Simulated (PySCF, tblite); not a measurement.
# C6H15PSe: geometry, infrared bands and NMR shifts

What infrared bands and NMR shifts should C6H15PSe (`CC[P@@H](=[Se])C(C)(C)C`) show?

The runs use tblite 0.8.0 and PySCF 2.14.0, with density-fitted response routines of our own; the level of theory stands in each step. All values are computed, except where a source is named. Atoms count from 0, in the outputs and in this text.

## (1) Starting geometry

23 atoms, charge 0, multiplicity 1; geometry from: force field or distance geometry start.

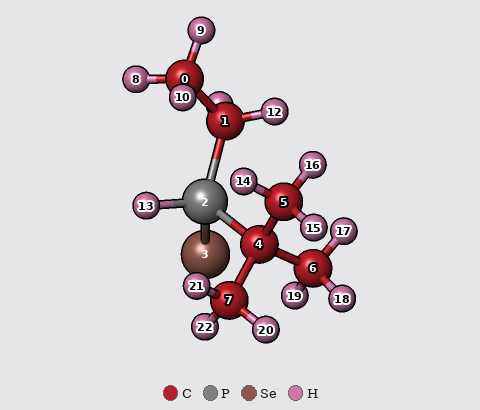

As it starts; carbon red, phosphorus grey, selenium brown, hydrogen pink, atoms numbered.

## (2) Geometry optimisation with GFN2-xTB

Job settings and geometry (Å):

```
{"job": {"kind": "relax", "xc": "GFN2-xTB", "basis": "xTB"}, "charge": 0, "multiplicity": 1}
C      2.920000     0.023700     0.162700
C      1.792200    -0.849200    -0.376600
P      0.441000     0.103000    -1.063400
Se    -0.428900    -0.566700    -2.792400
C     -0.990300     0.148200     0.050100
C     -0.503000     0.118000     1.479800
C     -1.895700    -1.028100    -0.191900
C     -1.827000     1.402900    -0.140600
H      3.413000     0.562300    -0.672000
H      3.685800    -0.581100     0.678100
H      2.495600     0.798300     0.841400
H      2.245200    -1.493800    -1.167900
H      1.474600    -1.514900     0.463200
H      0.874900     1.433500    -1.227300
H      0.225600     0.935100     1.618500
H     -1.348000     0.251800     2.203000
H     -0.035400    -0.882200     1.668700
H     -1.450200    -2.002300     0.091600
H     -2.811400    -0.893200     0.434400
H     -2.169500    -1.055000    -1.251600
H     -2.781100     1.320900     0.448100
H     -1.303600     2.302000     0.251800
H     -2.028800     1.493900    -1.224600
```

Started as:

```bash
> OMP_NUM_THREADS=1 python probes_run.py task.json out
```

One launch serves the whole session: the jobs run in the order shown.

The log of the run:

```text
step      E/eV     max force
  0    -712.99938    2.086
  1    -713.28085    1.673
  2    -713.43317    1.110
  3    -713.50253    0.800
  4    -713.60557    0.760
  5    -713.66033    0.513
  6    -713.68849    0.453
  7    -713.70177    0.325
  8    -713.71262    0.247
  9    -713.72321    0.307
 10    -713.73243    0.266
 11    -713.73852    0.199
 12    -713.74353    0.157
 13    -713.74939    0.274
 14    -713.75523    0.277
 15    -713.75973    0.155
 16    -713.76259    0.111
 17    -713.76459    0.105
 18    -713.76649    0.147
 19    -713.76854    0.126
 20    -713.77062    0.100
 21    -713.77254    0.099
 22    -713.77427    0.112
 23    -713.77597    0.090
 24    -713.77772    0.096
 25    -713.77948    0.090
 26    -713.78121    0.094
 27    -713.78290    0.106
 28    -713.78453    0.108
 29    -713.78611    0.097
 30    -713.78749    0.105
 31    -713.78865    0.094
 32    -713.78963    0.075
 33    -713.79044    0.077
 34    -713.79110    0.058
 35    -713.79162    0.047
 36    -713.79218    0.065
 37    -713.79295    0.080
 38    -713.79403    0.105
 39    -713.79523    0.105
 40    -713.79630    0.064
 41    -713.79727    0.079
 42    -713.79833    0.099
 43    -713.79962    0.108
 44    -713.80105    0.087
 45    -713.80246    0.075
 46    -713.80385    0.085
 47    -713.80531    0.122
 48    -713.80679    0.114
 49    -713.80809    0.074
 50    -713.80919    0.073
 51    -713.81021    0.093
 52    -713.81117    0.111
 53    -713.81196    0.080
 54    -713.81273    0.067
 55    -713.81347    0.054
 56    -713.81478    0.114
 57    -713.81562    0.112
 58    -713.81677    0.062
 59    -713.81751    0.065
 60    -713.81825    0.068
 61    -713.81888    0.072
 62    -713.81935    0.045
 63    -713.81964    0.046
 64    -713.81989    0.051
 65    -713.82019    0.063
 66    -713.82067    0.054
 67    -713.82112    0.043
 68    -713.82162    0.050
 69    -713.82217    0.055
 70    -713.82286    0.070
 71    -713.82378    0.087
 72    -713.82488    0.105
 73    -713.82597    0.094
 74    -713.82702    0.073
 75    -713.82800    0.067
 76    -713.82882    0.071
 77    -713.82944    0.059
 78    -713.82985    0.044
 79    -713.83015    0.043
 80    -713.83047    0.051
 81    -713.83086    0.063
 82    -713.83124    0.052
 83    -713.83149    0.034
 84    -713.83165    0.034
 85    -713.83179    0.031
 86    -713.83194    0.032
 87    -713.83209    0.031
 88    -713.83222    0.031
 89    -713.83233    0.029
 90    -713.83244    0.026
 91    -713.83256    0.025
 92    -713.83266    0.015
 93    -713.83272    0.015
 94    -713.83277    0.016
 95    -713.83284    0.016
 96    -713.83292    0.016
 97    -713.83301    0.014
 98    -713.83308    0.012
 99    -713.83313    0.014
100    -713.83318    0.014
101    -713.83325    0.017
102    -713.83333    0.019
103    -713.83340    0.015
104    -713.83345    0.013
105    -713.83348    0.014
106    -713.83352    0.012
107    -713.83354    0.010
108    -713.83357    0.008
```

Step by step: (not every step is listed)

| step | energy from step 0 (eV) | largest force (eV/Å) |
| --- | --- | --- |
| 0 | 0.0000 | 2.0861 |
| 1 | -0.2815 | 1.6730 |
| 2 | -0.4338 | 1.1096 |
| 3 | -0.5032 | 0.8004 |
| 4 | -0.6062 | 0.7601 |
| 5 | -0.6610 | 0.5129 |
| 6 | -0.6891 | 0.4530 |
| 7 | -0.7024 | 0.3254 |
| 8 | -0.7132 | 0.2469 |
| 17 | -0.7652 | 0.1054 |
| 26 | -0.7818 | 0.0944 |
| 35 | -0.7922 | 0.0470 |
| 44 | -0.8017 | 0.0871 |
| 53 | -0.8126 | 0.0802 |
| 62 | -0.8200 | 0.0449 |
| 71 | -0.8244 | 0.0871 |
| 80 | -0.8311 | 0.0507 |
| 89 | -0.8329 | 0.0295 |
| 98 | -0.8337 | 0.0122 |
| 103 | -0.8340 | 0.0150 |
| 104 | -0.8341 | 0.0129 |
| 105 | -0.8341 | 0.0136 |
| 106 | -0.8341 | 0.0121 |
| 107 | -0.8342 | 0.0104 |
| 108 | -0.8342 | 0.0080 |

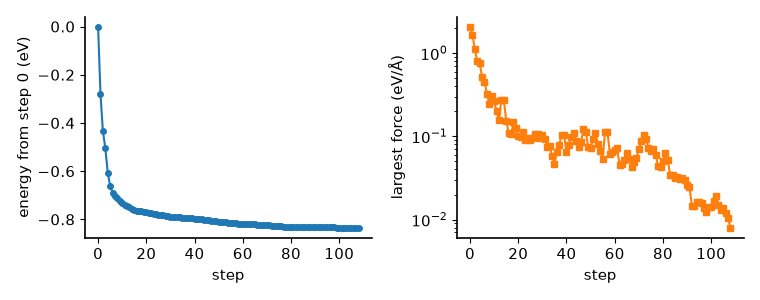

Energy and force, step by step.

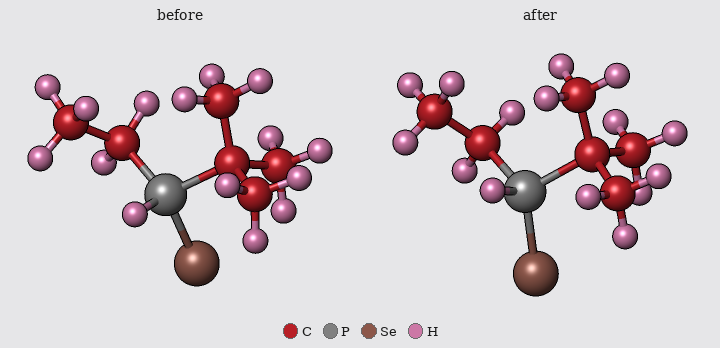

The geometry before (left) and after (right).

Distances of close pairs at the start and the end, largest changes first:

| bond | before (Å) | after (Å) | change (Å) |
| --- | --- | --- | --- |
| P2–C4 | 1.814 | 1.873 | +0.059 |
| C1–P2 | 1.790 | 1.848 | +0.058 |
| C7–H20 | 1.124 | 1.088 | -0.036 |
| P2–Se3 | 2.048 | 2.081 | +0.033 |
| C5–H16 | 1.120 | 1.088 | -0.032 |
| C5–H15 | 1.120 | 1.089 | -0.031 |
| C6–H18 | 1.118 | 1.089 | -0.029 |
| C0–H10 | 1.114 | 1.088 | -0.026 |

The end geometry stands in the next job.

## (3) Infrared spectrum with GFN2-xTB

Job settings and geometry (Å):

```
{"job": {"kind": "ir", "xc": "GFN2-xTB", "basis": "xTB"}, "charge": 0, "multiplicity": 1}
C      2.854837    -0.207716     0.211875
C      1.735649    -0.911128    -0.543666
P      0.393955     0.236269    -1.090149
Se    -0.124708    -0.002911    -3.091636
C     -1.023539     0.195831     0.133243
C     -0.506087     0.388888     1.554047
C     -1.741747    -1.138199    -0.026618
C     -1.938787     1.348247    -0.270114
H      3.296632     0.570450    -0.408506
H      3.635256    -0.920888     0.470991
H      2.488192     0.248119     1.128947
H      2.121618    -1.368603    -1.459452
H      1.289184    -1.708531     0.057039
H      0.950131     1.488014    -0.792732
H      0.067267     1.311867     1.634715
H     -1.347963     0.451325     2.242269
H      0.122185    -0.443827     1.864575
H     -1.103659    -1.969366     0.273021
H     -2.642846    -1.162005     0.583820
H     -2.028509    -1.283664    -1.068272
H     -2.827636     1.368266     0.357843
H     -1.421825     2.302976    -0.170931
H     -2.252354     1.233569    -1.307294
```

The log of the run:

```text
mode    cm-1     km/mol
  1      45.4      0.93
  2      59.1      0.48
  3     123.7      2.66
  4     150.4      1.54
  5     156.8      0.32
  6     185.6      0.61
  7     221.7      0.05
  8     226.3      0.58
  9     237.9      0.35
 10     251.1      0.39
 11     262.7      1.59
 12     287.1      2.01
 13     352.3      3.87
 14     388.1      1.51
 15     392.6      1.89
 16     510.9     17.15
 17     610.1     16.80
 18     702.6     63.88
 19     737.3     16.14
 20     818.7    315.92
 21     840.9     30.93
 22     845.5     31.71
 23     961.5      0.13
 24     964.1      0.49
 25     965.8      0.21
 26     981.3     10.57
 27    1011.0      9.94
 28    1022.4      9.25
 29    1025.2     16.24
 30    1071.5     32.11
 31    1193.5     27.87
 32    1208.5      0.68
 33    1228.8      1.96
 34    1238.0      1.77
 35    1256.3      5.67
 36    1402.1      8.32
 37    1404.3      9.81
 38    1406.5      6.67
 39    1423.1      9.50
 40    1435.6      2.62
 41    1476.7      0.18
 42    1479.5      0.25
 43    1481.8      3.62
 44    1490.8      4.22
 45    1492.8      0.27
 46    1494.5      7.70
 47    1499.2      8.46
 48    1502.2      9.69
 49    2179.8    240.01
 50    2938.0     11.83
 51    2950.6      6.74
 52    3001.3     10.47
 53    3005.6     16.95
 54    3007.7     19.55
 55    3008.0     19.83
 56    3012.9      9.26
 57    3016.8     33.79
 58    3021.0     14.30
 59    3022.4     23.96
 60    3024.3     64.95
 61    3026.7     33.63
 62    3028.1     19.23
 63    3036.7     12.03
```

Which atoms move in the most intense modes:

| cm⁻¹ | km/mol | atoms |
| --- | --- | --- |
| 703 | 63.9 | C1 39 %, P2 39 % |
| 819 | 315.9 | H13 83 % |
| 846 | 31.7 | H13 19 %, C6 15 %, C5 12 %, C7 12 % |
| 1072 | 32.1 | C1 41 %, C0 31 %, H10 10 % |
| 2180 | 240.0 | H13 97 % |
| 3017 | 33.8 | H15 35 %, H22 26 %, H16 19 % |
| 3024 | 65.0 | H20 45 %, H18 33 % |
| 3027 | 33.6 | H16 46 %, H9 20 %, H15 17 % |

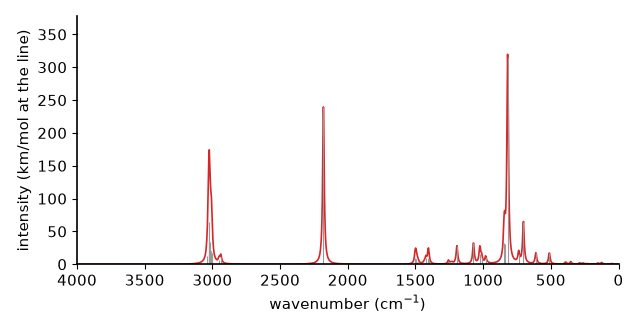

The infrared spectrum from these modes, unscaled. Lines are broadened to a width of 14 cm⁻¹ (Lorentzian).

## (4) Shielding tensors: PBE0/pcSseg-1

Same as in step 3 but for these lines:

```diff
@@ -1,2 +1,2 @@
-{"job": {"kind": "ir", "xc": "GFN2-xTB", "basis": "xTB"}, "charge": 0, "multiplicity": 1}
+{"job": {"kind": "nmr", "xc": "PBE0", "basis": "pcSseg-1"}, "charge": 0, "multiplicity": 1}
 C      2.854837    -0.207716     0.211875
```

With the program's defaults for keys left out, this is: GIAO PBE0/pcSseg-1 NMR shielding, non-relativistic, gas phase.

The log of the run:

```text
coarse grid: 81904 points
cycle   1  E = -2979.5210039187  dE = -2.474e-01  |g| = 7.764e-01  |ddm| = 4.266e+00
cycle   2  E = -2979.5095388522  dE =  1.147e-02  |g| = 5.915e-01  |ddm| = 1.510e+00
cycle   3  E = -2979.5872425283  dE = -7.770e-02  |g| = 2.166e-01  |ddm| = 1.082e+00
cycle   4  E = -2979.5986496155  dE = -1.141e-02  |g| = 5.532e-02  |ddm| = 3.531e-01
cycle   5  E = -2979.5992478445  dE = -5.982e-04  |g| = 1.691e-02  |ddm| = 9.764e-02
cycle   6  E = -2979.5993358141  dE = -8.797e-05  |g| = 2.654e-03  |ddm| = 3.216e-02
cycle   7  E = -2979.5993373086  dE = -1.494e-06  |g| = 1.125e-03  |ddm| = 3.654e-03
final grid: 172832 points
cycle   8  E = -2979.5995423458  dE = -1.537e-07  |g| = 1.499e-03  |ddm| = 5.632e-03
cycle   9  E = -2979.5995418931  dE =  4.527e-07  |g| = 2.003e-03  |ddm| = 3.447e-03
cycle  10  E = -2979.5995429034  dE = -1.010e-06  |g| = 1.439e-04  |ddm| = 2.051e-03
cycle  11  E = -2979.5995429075  dE = -4.070e-09  |g| = 1.661e-05  |ddm| = 1.469e-04
cycle  12  E = -2979.5995429075  dE = -6.003e-11  |g| = 9.142e-06  |ddm| = 3.538e-05
converged SCF energy = -2979.5995429075

GIAO shielding tensors (ppm)
atom      isotropic    diamagn.    paramagn.     s11        s22        s33       span
  0 C      172.445     247.005     -74.560    161.095    169.562    186.679     25.584
  1 C      153.779     256.258    -102.479    117.693    160.077    183.565     65.873
  2 P      263.787     966.923    -703.136    189.471    234.835    367.054    177.583
  3 Se    2218.538    3002.128    -783.590   2060.630   2174.758   2420.225    359.595
  4 C      148.768     252.535    -103.767    138.959    144.528    162.817     23.859
  5 C      159.362     250.085     -90.723    144.662    148.809    184.615     39.953
  6 C      165.138     248.350     -83.212    151.127    157.241    187.045     35.919
  7 C      158.497     247.916     -89.419    142.941    148.533    184.017     41.076
  8 H       30.280      29.093       1.187     25.639     28.876     36.325     10.686
  9 H       30.321      27.325       2.996     25.154     26.783     39.027     13.873
 10 H       30.733      31.061      -0.328     24.890     31.547     35.761     10.871
 11 H       29.744      31.723      -1.979     23.705     31.331     34.195     10.491
 12 H       29.428      34.036      -4.608     25.675     30.026     32.582      6.907
 13 H       25.466      32.212      -6.746     22.237     22.694     31.468      9.231
 14 H       30.629      32.597      -1.968     26.765     28.533     36.590      9.825
 15 H       30.266      31.878      -1.612     25.788     27.629     37.381     11.593
 16 H       30.584      33.121      -2.537     25.967     29.658     36.128     10.161
 17 H       31.030      31.957      -0.927     26.261     29.337     37.493     11.232
 18 H       30.961      31.244      -0.283     26.763     28.201     37.920     11.158
 19 H       29.526      31.337      -1.811     23.595     30.951     34.031     10.435
 20 H       30.906      30.777       0.129     26.665     28.105     37.948     11.282
 21 H       30.959      31.091      -0.131     26.923     28.045     37.911     10.988
 22 H       29.383      30.843      -1.460     23.108     31.180     33.861     10.753
```

Wall time 1.8 min (1 thread of Arm Neoverse N1, shared host); peak memory 1.2 GiB.

Shifts follow as δ = σ(reference) − σ, with reference shieldings (ppm) from runs at the same level and on the same kind of geometry: 1H TMS 31.72, 13C TMS 186.9, 31P H3PO4 318.4, 77Se Me2Se 1758. The references are single molecules in the gas phase, so shifts against H2O, NH3, PH3, H3PO4 or CFCl3 are not on the usual liquid scales and can be off by tens of ppm. Atoms listed in one row are averaged.

| atoms | environment | σ (ppm) | δ (ppm) |
| --- | --- | --- | --- |
| C4 | fully substituted sp3 carbon bonded to P | 148.8 | 38.2 |
| C1 | sp3 CH2 bonded to P | 153.8 | 33.1 |
| C5, C6, C7 | methyl carbon | 161.0 | 25.9 |
| C0 | methyl carbon | 172.4 | 14.5 |
| H13 | hydrogen on a phosphorus bonded to 2 C, Se | 25.47 | 6.25 |
| H12 | hydrogen on an sp3 CH2 bonded to P | 29.43 | 2.29 |
| H11 | hydrogen on an sp3 CH2 bonded to P | 29.74 | 1.97 |
| H8, H9, H10 | hydrogen on a methyl carbon | 30.44 | 1.27 |
| H14, H15, H16, H17, H18 and 4 more | hydrogen on a methyl carbon | 30.47 | 1.25 |
| P2 | phosphorus bonded to 2 C, Se, H | 263.8 | 54.6 |
| Se3 | selenium bonded to P | 2219 | -460 |

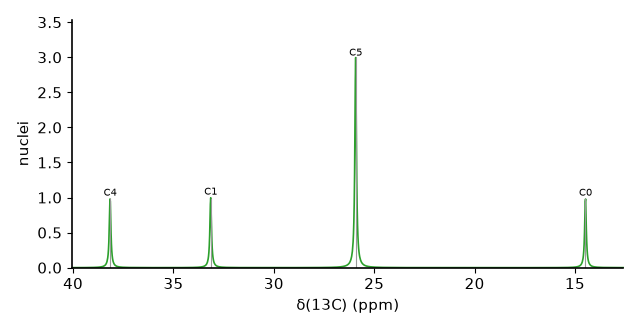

13C lines at the computed shifts, without couplings. Lines are broadened to a width of 0.09 ppm (Lorentzian).

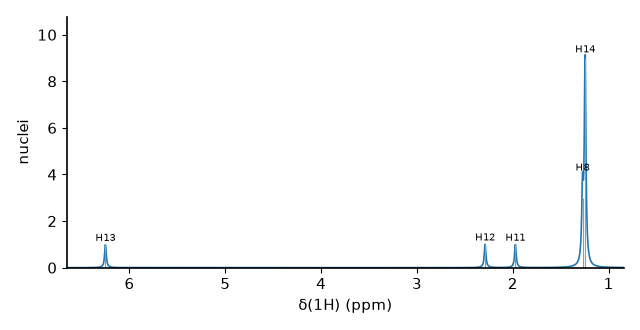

1H lines at the computed shifts, without couplings. Lines are broadened to a width of 0.02 ppm (Lorentzian).

Charges from the same density, by scheme (e):

| atoms | Mulliken | IAO | Hirshfeld | ESP fit |
| --- | --- | --- | --- | --- |
| C0 | -0.29 | -0.41 | -0.11 | -0.37 |
| C1 | -0.45 | -0.46 | -0.10 | 0.51 |
| P2 | 0.51 | 0.85 | 0.31 | -0.51 |
| Se3 | -0.45 | -0.58 | -0.31 | -0.25 |
| C4 | -0.77 | -0.13 | -0.01 | 0.59 |
| C5, C6, C7 | -0.15 | -0.42 | -0.12 | -0.54 |

Hirshfeld charges:

C0 -0.11; C1 -0.10; P2 0.31; Se3 -0.31; C4 -0.01; C5 -0.12; C6 -0.12; C7 -0.12; H8 0.04; H9 0.05; H10 0.04; H11 0.05; H12 0.05; H13 0.00; H14 0.04; H15 0.05; H16 0.04; H17 0.04; H18 0.04; H19 0.03; H20 0.04; H21 0.04; H22 0.03

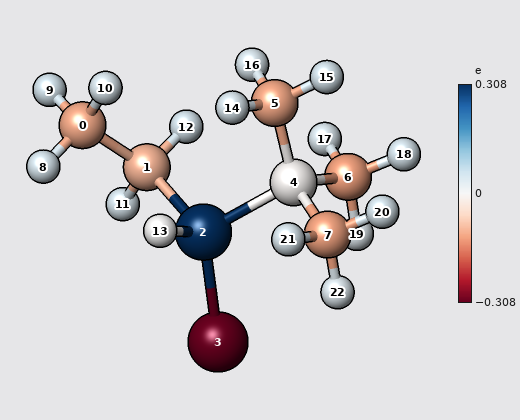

Hirshfeld charges, as colours on the atoms.

Mayer bond orders: C0–C1 1.04, C1–P2 0.89, P2–Se3 1.53, P2–C4 0.84, C4–C5 0.99, C4–C6 1.00, C4–C7 1.01.

## (5) Results

```
                                                               quantity                             value
                              strongest single infrared mode (GFN2-xTB)              819 cm⁻¹, 316 km/mol
                                           zero-point energy (GFN2-xTB)                    122.7 kcal/mol
13C shifts against TMS (PBE0/pcSseg-1, means over atoms taken as alike)        38.2, 33.1, 25.9, 14.5 ppm
 1H shifts against TMS (PBE0/pcSseg-1, means over atoms taken as alike)  6.25, 2.29, 1.97, 1.27, 1.25 ppm
                               31P shifts against H3PO4 (PBE0/pcSseg-1)                          54.6 ppm
                              77Se shifts against Me2Se (PBE0/pcSseg-1)                          -460 ppm
```

**Reading.** The optimisation took 108 steps and gained 0.834 eV; among the close pairs (by a distance rule), P2–C4 changed most, from 1.814 to 1.873 Å. All 63 modes are real, so the xTB geometry is a minimum. The strongest single mode, at 819 cm⁻¹, moves mainly H13. GFN2-xTB is a fitted tight-binding method: band positions and strengths are rough. Its intensities can rank the bands wrongly. At PBE0/pcSseg-1: Shielding is most anisotropic at Se3 (span 360 ppm, paramagnetic term -784 ppm). Spin-orbit coupling is left out, which matters for shieldings and couplings at and beside the heavy atoms.
